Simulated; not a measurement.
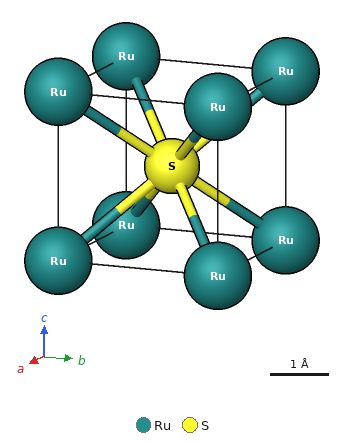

Fig. 1: The input geometry (ball-and-stick view of the cell of the calculation, seen slightly off an axis). An atom can appear more than once, as a periodic image. Near neighbours in the periodic cell (some may lie outside the picture): Ru has 8 S at 2.63 Å; S has 8 Ru at 2.63 Å.

## Single-point calculation of RuS (part 1 of 3)

The run: single-point calculation of RuS (Pm-3m, 2 atoms in the cell). Method and program: DFT PBE, scalar-relativistic, plane waves, PAW, spin-polarised.

The structure was built on a prototype by a generator; it need not be a known phase. It belongs to a series of runs on one base structure; here: random orbitals: harmonics, high filling.

## The program's output
```
Warning: crystal.symmetry: narrowed to the stabiliser of the occupation matrices — unitary ops 48 → 16; lowered by the specified shell (site 0, l: d); largest admitted image defect 1.1e-15, smallest excluded 9.5e-1 — at a splitting's scale: the group the occupation matrices' own texture admits
Ru: projections on atomic orbitals take those of the free atom [Ar 3d10] 4s2 4p6 4d7 5s1, of charge +0.00 (hamiltonian.pseudopotentials.projection_atoms); the dataset's partial waves leave at most 8.1e-6 of an orbital's norm unspanned inside its sphere
S: projections on atomic orbitals take those of the free atom [Ne] 3s2 3p4, of charge +0.00 (hamiltonian.pseudopotentials.projection_atoms); the dataset's partial waves leave at most 1.6e-7 of an orbital's norm unspanned inside its sphere
Engine: dft, x86_64-unknown-linux-gnu
Pseudopotentials: kind: paw
Pseudopotential: Ru, paw, valence charge 16, recommended cutoff 420 eV (normal), Ru.paw
Pseudopotential: S, paw, valence charge 6, recommended cutoff 420 eV (normal), S.paw
Functional definition: PBE
  parameter kappa = 0.804
  parameter beta = 0.06672455060314922
  exchange = pbe_x(kappa = kappa, mu = beta*pi^2/3)
  correlation = pbe_c(beta = beta)
Crystal: 2 atoms, lattice volume = 27.871 Å³
Basis set: ecut = 420 eV, 515 PW (Γ), exchange–correlation on 48×48×48 points (8 copies of the dense FFT grid, shifted against one another)
Bands: 17, of which v1, the nominal top of the filled ones, is band 11 counted from 1 (10 counted from 0)
Symmetry: 16 space group operations
k-points: 40 of 216
Non-local potential: Ru, projectors of the file, l = 0: 3, l = 1: 2, l = 2: 2, l = 3: 1
Non-local potential: S, projectors of the file, l = 0: 2, l = 1: 2, l = 2: 2
PAW form: soft (Blöchl's): semilocal exchange-correlation on the pseudo side does not see the compensation charge
PAW one-centre angular grid: Ru, 590 points (default); XC on 64 Gauss nodes
PAW one-centre angular grid: S, 110 points (default); XC on 64 Gauss nodes
Initial density: superposition of atomic densities (chi_scale 0.1, normalization cell)
Starting moments: Σ|m| = 4 μB on 1 of 2 sites
Initial wavefunctions: pseudopotential atomic-orbital guess
Functional: x = pbe(κ = 0.804, μ = 0.2195149727645171), c = pbe(β = 0.06672455060314922)
```

Timing: the run behind this (2 atoms in its input) took 4.5 s of wall time on 2 threads of Intel Xeon Platinum 8488C (Sapphire Rapids), with a peak memory of 0.4 GiB. The command was `dft run input.yaml --threads 2 --pin off --max-ram 3072MiB --backend cpu --events-out ev --progress --plain --runs-dir out`. The host was shared with other jobs. The program was a development build.
